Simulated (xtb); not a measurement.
# CH7BrSi3 (SMILES Br[SiH]1C[SiH2][SiH2]1): GFN2-xTB

What is the vertical singlet–triplet gap of CH7BrSi3 at GFN2-xTB? 

The results are computed with xtb 6.7.1.

13 further runs of the same task are left out: 13 set aside as unsound or not needed.

**1. Starting point**

The species is CH7BrSi3 (12 atoms), meant as a singlet with charge 0. As SMILES, `Br[SiH]1C[SiH2][SiH2]1`. The shape is that of a GFN2-xTB optimisation.

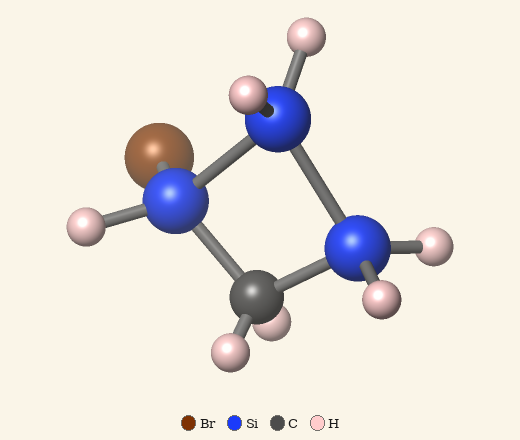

The structure, seen from a chosen angle (bromine brown, silicon blue, carbon dark grey, hydrogen pink).

**2. Energy and forces at GFN2-xTB**

The input, xcontrol:

```
$chrg 0
$spin 0
$end
```

The input, geom.xyz:

```xyz
12
start
Br    -1.571880     1.643430     2.214500
Si     0.169340     1.173120     0.855140
C      0.499790    -0.724190     0.962510
Si    -0.013900    -1.350820    -0.793500
Si    -0.430320     0.881440    -1.391290
H      1.214450     1.979010     1.485790
H      1.548930    -0.931570     1.172680
H     -0.057060    -1.211870     1.762320
H      1.092340    -2.057000    -1.449930
H     -1.142340    -2.282760    -0.722450
H     -1.779100     1.321310    -1.762840
H      0.469760     1.559900    -2.332930
```

Command:

```bash
$ xtb --grad -I xcontrol -- geom.xyz | tee out.txt
```

Log:

```text
* xtb version 6.7.1
[...]
          :  # basis functions                  51          :
[...]
          :  # electrons                        30          :
[...]
          :  Hamiltonian                  GFN2-xTB          :
[...]
          :  net charge                          0          :
          :  unpaired electrons                  0          :
[...]
   *** convergence criteria satisfied after 17 iterations ***
[...]
         ::                     SUMMARY                     ::
         :::::::::::::::::::::::::::::::::::::::::::::::::::::
         :: total energy             -14.974569739026 Eh    ::
         :: gradient norm              0.000337253591 Eh/a0 ::
         :: HOMO-LUMO gap              3.530955329830 eV    ::
         ::.................................................::
         :: SCC energy               -15.089224051211 Eh    ::
         :: -> isotropic ES            0.036590310125 Eh    ::
         :: -> anisotropic ES         -0.003284321500 Eh    ::
         :: -> anisotropic XC         -0.005666163590 Eh    ::
         :: -> dispersion             -0.010952849401 Eh    ::
         :: repulsion energy           0.114654312185 Eh    ::
         :: add. restraining           0.000000000000 Eh    ::
         :: total charge              -0.000000000000 e     ::
         :::::::::::::::::::::::::::::::::::::::::::::::::::::
[...]
        15        2.0000           -0.3611781              -9.8282 (HOMO)
        16                         -0.2314178              -6.2972 (LUMO)
[...]
     #   Z          covCN         q      C6AA      α(0)
     1  35          0.826    -0.294   193.032    22.400
     2  14          3.715     0.422    99.043    19.056
     3   6          3.590    -0.269    26.796     7.501
     4  14          3.803     0.374    99.982    19.130
     5  14          3.699     0.296   102.362    19.377
     6   1          0.919    -0.092     5.280     3.594
     7   1          0.925    -0.001     3.071     2.741
     8   1          0.925     0.017     2.784     2.609
     9   1          0.917    -0.118     6.235     3.905
    10   1          0.918    -0.105     5.738     3.746
    11   1          0.917    -0.102     5.633     3.712
    12   1          0.917    -0.128     6.648     4.033
[...]
molecular dipole:
                 x           y           z       tot (Debye)
 q only:        0.502      -0.173      -1.212
   full:        1.504      -0.657      -1.745       6.090
molecular quadrupole (traceless):
[...]
          | TOTAL ENERGY              -14.974569739026 Eh   |
          | GRADIENT NORM               0.000337253591 Eh/α |
          | HOMO-LUMO GAP               3.530955329830 eV   |
           -------------------------------------------------
[...]
```

Standard error:

```text
normal termination of xtb
```

It took 0.046 s on 1 thread of Arm Neoverse N1, shared host.

**3. The triplet**

The input, detailed.inp:

```
$chrg 0
$spin 2
$end
```

The input, mol.xyz:

```xyz
12
CH7BrSi3
Br    -1.571880     1.643430     2.214500
Si     0.169340     1.173120     0.855140
C      0.499790    -0.724190     0.962510
Si    -0.013900    -1.350820    -0.793500
Si    -0.430320     0.881440    -1.391290
H      1.214450     1.979010     1.485790
H      1.548930    -0.931570     1.172680
H     -0.057060    -1.211870     1.762320
H      1.092340    -2.057000    -1.449930
H     -1.142340    -2.282760    -0.722450
H     -1.779100     1.321310    -1.762840
H      0.469760     1.559900    -2.332930
```

Command:

```bash
$ xtb mol.xyz --json --grad -I detailed.inp -P 1 | tee run.log
```

Log:

```text
* xtb version 6.7.1
[...]
          :  # basis functions                  51          :
[...]
          :  # electrons                        30          :
[...]
          :  Hamiltonian                  GFN2-xTB          :
[...]
          :  net charge                          0          :
          :  unpaired electrons                  2          :
[...]
   *** convergence criteria satisfied after 20 iterations ***
[...]
         ::                     SUMMARY                     ::
         :::::::::::::::::::::::::::::::::::::::::::::::::::::
         :: total energy             -14.849229827879 Eh    ::
         :: gradient norm              0.038847041471 Eh/a0 ::
         :: HOMO-LUMO gap              0.356395947165 eV    ::
         ::.................................................::
         :: SCC energy               -14.963884140064 Eh    ::
         :: -> isotropic ES            0.029269193535 Eh    ::
         :: -> anisotropic ES         -0.000545010062 Eh    ::
         :: -> anisotropic XC         -0.016814895026 Eh    ::
         :: -> dispersion             -0.010891569865 Eh    ::
         :: repulsion energy           0.114654312185 Eh    ::
         :: add. restraining           0.000000000000 Eh    ::
         :: total charge               0.000000000000 e     ::
         :::::::::::::::::::::::::::::::::::::::::::::::::::::
[...]
        16        0.9990           -0.2247087              -6.1146 (HOMO)
        17        0.0010           -0.2116113              -5.7582 (LUMO)
[...]
     #   Z          covCN         q      C6AA      α(0)
     1  35          0.826    -0.284   192.724    22.383
     2  14          3.715     0.397    99.679    19.117
     3   6          3.590    -0.254    26.439     7.450
     4  14          3.803     0.371   100.052    19.137
     5  14          3.699     0.285   102.656    19.405
     6   1          0.919    -0.069     4.598     3.354
     7   1          0.925    -0.012     3.269     2.828
     8   1          0.925     0.002     3.022     2.719
     9   1          0.917    -0.108     5.862     3.787
    10   1          0.918    -0.092     5.308     3.603
    11   1          0.917    -0.107     5.833     3.777
    12   1          0.917    -0.128     6.650     4.033
[...]
molecular dipole:
                 x           y           z       tot (Debye)
 q only:        0.518      -0.196      -1.182
   full:        1.383      -0.601      -1.857       6.081
molecular quadrupole (traceless):
[...]
          | TOTAL ENERGY              -14.849229827879 Eh   |
          | GRADIENT NORM               0.038847041471 Eh/α |
          | HOMO-LUMO GAP               0.356395947165 eV   |
           -------------------------------------------------
[...]
```

Standard error:

```text
normal termination of xtb
```

It took 0.055 s on 1 thread of Arm Neoverse N1, shared host.

**4. Results**

Level: GFN2-xTB.

```
                                        quantity          value
                           singlet: total energy   -14.97457 Eh
                          singlet: dipole moment         6.09 D
                            singlet: HOMO energy       -9.83 eV
                            singlet: LUMO energy       -6.30 eV
                          singlet: HOMO–LUMO gap        3.53 eV
                      singlet: dispersion energy  -28.76 kJ/mol
               singlet: largest force on an atom     0.011 eV/Å
         singlet: mean polarisability (D4 model)    111.8 bohr³
                           triplet: total energy   -14.84923 Eh
                          triplet: dipole moment         6.08 D
            triplet: HOMO energy (partly filled)       -6.11 eV
                            triplet: LUMO energy       -5.76 eV
                      triplet: dispersion energy  -28.60 kJ/mol
               triplet: largest force on an atom     1.102 eV/Å
         triplet: mean polarisability (D4 model)    111.6 bohr³
vertical energy of the triplet above the singlet       3.411 eV
```

What this shows: The method runs without spin polarisation, so open shells lack the exchange term that lowers high spin: such gaps come out too high and can have the wrong sign. At this shape the triplet lies 3.41 eV (79 kcal/mol) above the singlet. Mulliken charges (singlet) run from -0.29 on Br1 to +0.42 on Si2.
